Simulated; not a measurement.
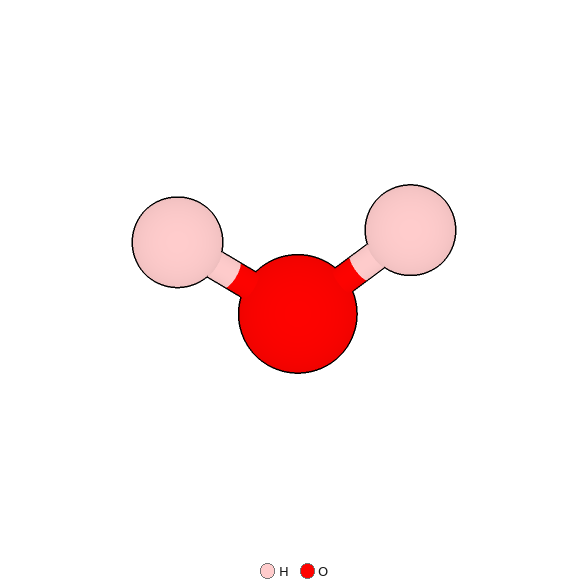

(Drawn from a calculation with the program.)

Ball-and-stick drawing of a structure. Every bond is drawn as one stick, whatever its order.

> What is the molecular formula?

H2O, 3 atoms: 2 hydrogen and 1 oxygen.

> What is the point group of this geometry?

C2v.

> Count the bonded pairs by element.

2 O–H. Sticks follow a distance rule.

Cost: the PBE0-D4/def2-TZVP relaxation behind this (3 atoms in its input) took 3.6 s of wall time on 4 threads of Intel Xeon at 2.5 GHz. The host was shared, so the time is rough. The program was a development build.
